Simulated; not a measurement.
# Run report: Mo₃Os, single-point calculation

The run: single-point calculation of Mo₃Os (4 atoms in the cell). Method and program: DFT, PBE, plane waves, PAW.

The structure was built on a prototype by a generator; it need not be a known phase.

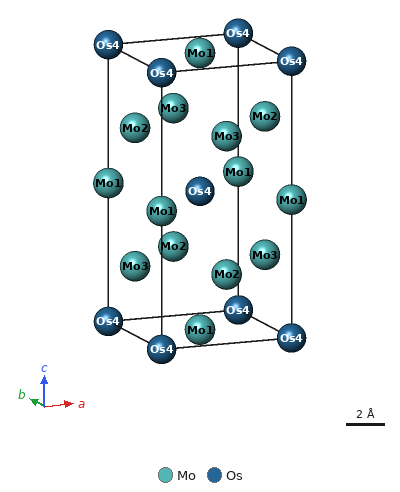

The structure as given in the input (spheres-only view of the cell 2 times as large as that of the calculation, set on its symmetry axes, seen slightly off an axis; atoms are numbered from 1 in the order of the input).

Input:
```yaml
crystal:
  lattice:
    - [-3.73009841, 3.73009841, 7.52911002]
    - [3.73009841, -3.73009841, 7.52911002]
    - [3.73009841, 3.73009841, -7.52911002]
  atoms:
    - { symbol: Mo, position: [0.5, 0.5, 0.0] }
    - { symbol: Mo, position: [0.25, 0.75, 0.5] }
    - { symbol: Mo, position: [0.75, 0.25, 0.5] }
    - { symbol: Os, position: [0.0, 0.0, 0.0] }
basis:
  ecutwfc: 420
kpoints:
  mp_grid: { grid: [18, 18, 18] }
hamiltonian:
  xc: pbe
scf:
  occupations: { method: gaussian, width: 0.1 }
  max_iter: 80
output:
  forces: true
  eigenvalues: true
  stress: true
```

Hardware: 1 thread of Intel Xeon @ 2.50GHz (Skylake/Cascade Lake), 64 GiB of memory available, shared host.

Command:
```bash
dft run input.yaml --threads 1 --pin off --max-ram 2560MiB --backend cpu --events-out ev --progress --plain --runs-dir out
```

What the program printed:
```
band count auto-derived: 41, from the close of a first SCF at 35 (N_el = 58.0; filled up to band 29; 35 by the electrons, moments and atoms)
Engine: dft, x86_64-unknown-linux-gnu
Pseudopotentials: kind: paw
Pseudopotential: Mo, paw, valence charge 14, recommended cutoff 420 eV (normal), Mo.paw
Pseudopotential: Os, paw, valence charge 16, recommended cutoff 420 eV (normal), Os.paw
Functional definition: PBE
  parameter kappa = 0.804
  parameter beta = 0.06672455060314922
  exchange = pbe_x(kappa = kappa, mu = beta*pi^2/3)
  correlation = pbe_c(beta = beta)
name one with --spill-dir DIR, on a local disk that has 612.6 MiB free on top of a fifth of its size, which is kept free (a 1 TiB disk: 205.40 GiB free)
with nothing else changed it takes a maximum of at least 2.69 GiB, with nothing to spare, and 2.95 GiB leaves up to a tenth: --max-ram 2.95GiB where that set the maximum, else more of the term that did, and with no share typed, where 2.95 GiB is over 0.88 of the host's memory or its container's limit, a share of 0.88 or more that holds the maximum too (--max-ram-frac F), where one does; The budget is ten elevenths of this run's memory maximum, which was set by `override`, `--max-ram`. Only more of that lifts it, as far as the next of its terms, where there is one: `probe`, the memory found free on the host or within its container's limit (plus what this process already holds); `hard-limit-fraction`, `--max-ram-frac`'s share of the host's memory or its container's limit, at most the whole. Or run on fewer --threads (every phase holds memory for each worker), or reduce the deck (k-points, bands, cutoff, basis.xc_grid; a resume cannot: its deck is fixed); --dry-run prints the memory plan (there is none under scf.eigensolver.kind: dense, nor of a phonons: deck that is refused for the q-mesh of its integrals; under relax.cell it leaves out what runs after the relaxation; the manual's page Python interface lists what else it leaves out, under The engine at run.memory_plan())
`preliminary scf` is the first of a solve's two SCFs, on fewer bands: with scf.n_extra_bands typed, at a count that the run does not raise, a solve makes one SCF (not on a resume, whose deck is fixed)
```

Outcome:

| quantity | value |
| --- | --- |
| outcome | refused by the program |
| space group (tolerance 0.01 Å) | I4/mmm (139) |

Diagnosis:

A setting was made wrong on purpose: a lattice typed in bohr (`crystal.lattice`). Numbers in bohr are read as ångström, so the cell is 1.89 times too large and the atoms hardly bond. The program refused the input: “memory limit exceeded: the `cold-start seed` phase of `preliminary scf` needs 2.68 GiB against the run's memory maximum of 2.50 GiB; largest carriers: wavefunctions 2.05 GiB, unmodelled-tail allowance 0.28 GiB, plane-wave basis 0.24 GiB, ion tables 0.10 GiB, trial-orbital tables 0.01 GiB …”

Run time: the run behind this (4 atoms in its input) lasted 31 s of wall time on one thread of Intel Xeon Platinum 8259CL (Skylake/Cascade Lake). The machine was shared, and the program was a development build.
